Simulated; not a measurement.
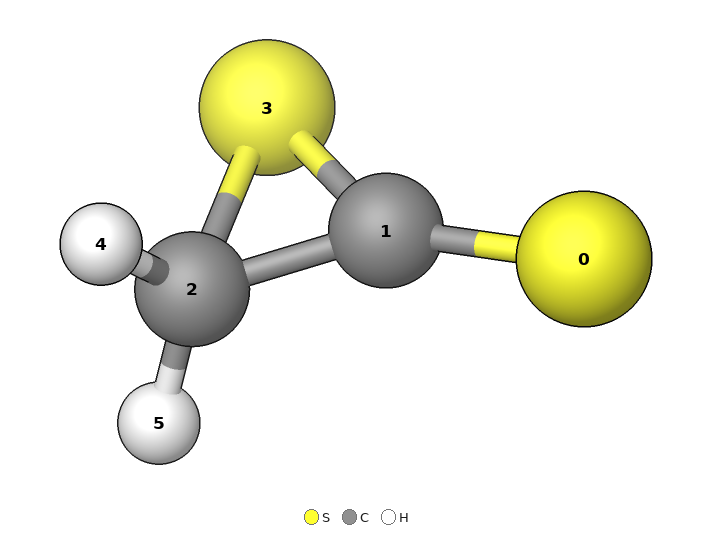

Starting geometry of the run. Atoms are numbered from 0, in the order of the input.

Input file:

```yaml
crystal:
  periodic: [false, false, false]
  atoms:
    - {symbol: S, position_ang: [-0.464369, -2.239972, 0.251558]}
    - {symbol: C, position_ang: [-0.393356, -0.677775, -0.056623]}
    - {symbol: C, position_ang: [0.399790, 0.538248, 0.063434]}
    - {symbol: S, position_ang: [-1.237041, 0.644796, -0.758410]}
    - {symbol: H, position_ang: [1.263897, 0.657516, -0.583442]}
    - {symbol: H, position_ang: [0.473279, 1.013188, 1.037282]}
basis:
  gaussian: {orbitals: def2-SVP}
hamiltonian: {xc: {name: BLYP}, dispersion: d3bjatm}
md: {timestep: 2 fs, n_steps: 50, ensemble: nvt_langevin, temperature: 300, initial_velocities: maxwell_boltzmann, friction: 0.01, seed: 250}
```

It was started with:

```sh
dft run in.yaml --threads 2 --pin off --events-out ev --progress --plain --max-ram 4352MiB
```

What the program printed (its end):

```
mean field -23766.59795364 eV, -873.4063652175 hartree, gradient 1.8e-5 eV, S^2 0.000000; 1 other end points of the search recorded, 0 dependent functions left out
the calculation of the forces begins
reference -23766.59820099 eV, -873.4063743077 hartree; 23, 23 occupied and 51, 51 virtual orbitals, 842 factors
md step    50: t =   100.00 fs  T =   229.8 K  F+E_penalty+E_count = -23766.94714385 eV  E_kin = 0.178196 eV  (28 SCF iters, 3 dispersion substeps)
Total energy: -23766.94739121 eV, -873.4192068113 hartree
Atom 0 at    -0.492489    -2.449659     0.205120 Å, force     0.245414     0.288225     0.214455 eV/Å
Atom 1 at    -0.313377    -0.830139     0.106388 Å, force     0.308154    -0.999067    -0.213537 eV/Å
Atom 2 at     0.571477     0.347938     0.139441 Å, force     1.046819     0.048511    -1.118921 eV/Å
Atom 3 at    -1.195851     0.561284    -0.395923 Å, force    -0.789402     0.961608    -0.106405 eV/Å
Atom 4 at     1.338856     0.536153    -0.675560 Å, force    -0.622139    -0.464630     0.450926 eV/Å
Atom 5 at     0.915970     0.806432     1.062292 Å, force    -0.188846     0.165352     0.773482 eV/Å
Dipole moment:     0.215487     0.427565    -0.010148 e Å
```

Self-consistency was reached.

The run behind this (6 atoms in its input) took 44 s on 2 threads of Arm Neoverse V2. The host was shared, so the time is rough. The program was a development build.
